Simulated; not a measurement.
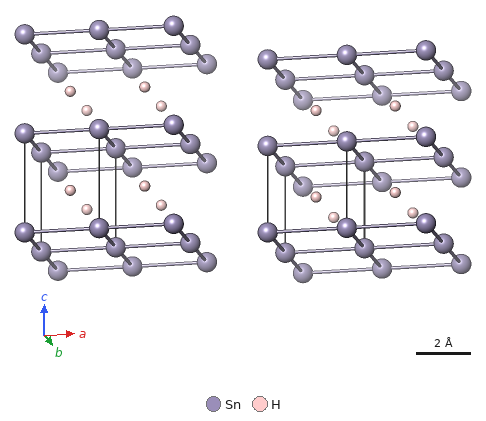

Two geometries of solid SnH (a generated structure, set up in P4/mmm) (coarse preliminary run), drawn at one scale. One is the start of a relaxation, the other its converged end. Style: ball-and-stick. Shown: the cell of the calculation, repeated 2 × 2 × 2 with one cell outlined, from a free direction.

Level of theory: DFT PBE, scalar-relativistic, plane waves, PAW. Settings: plane-wave cutoff 420 eV; k-point mesh 6 × 6 × 4; occupations gaussian; smearing width 0.1 eV; no spin polarisation; cell and atoms relaxed; force threshold 0.04 eV/Å; at most 70 steps.

Question: Which of the two is the end point?

Answer: The right one is the relaxed one. The atoms keep their places relative to the cell (all moves are under 0.005 Å). The volume changes by −1.4 %, with a = b 2.870 → 3.049 Å (+6.2 %), c 3.854 → 3.366 Å (−12.7 %). Near-neighbour distances that change, for instance: Sn–Sn 2.870 → 3.049 Å. The space group stays P4/mmm (No. 123). The energy falls by 139 meV per atom in 4 accepted moves (5 points after the start). All forces vanish by symmetry, so only the cell relaxes. The pressure goes from 4.61 to −0.05 GPa. At 1 point the geometry stayed and the basis and grid were re-selected for the new cell (energy shift of 0.4 meV per atom at most each time).

Limits of the set-up: the k-point mesh may be coarse for a cell with partly filled bands.

The PBE cell relaxation behind this (2 atoms in its input) took 3 s on one thread of Intel Xeon 6975P-C (Granite Rapids), with a peak memory of 0.36 GiB. Command: `dft run input.yaml --threads 1 --pin off --max-ram 2560MiB --backend cpu --events-out ev --progress --plain --runs-dir out`. The host was shared with other jobs. The program was a development build.
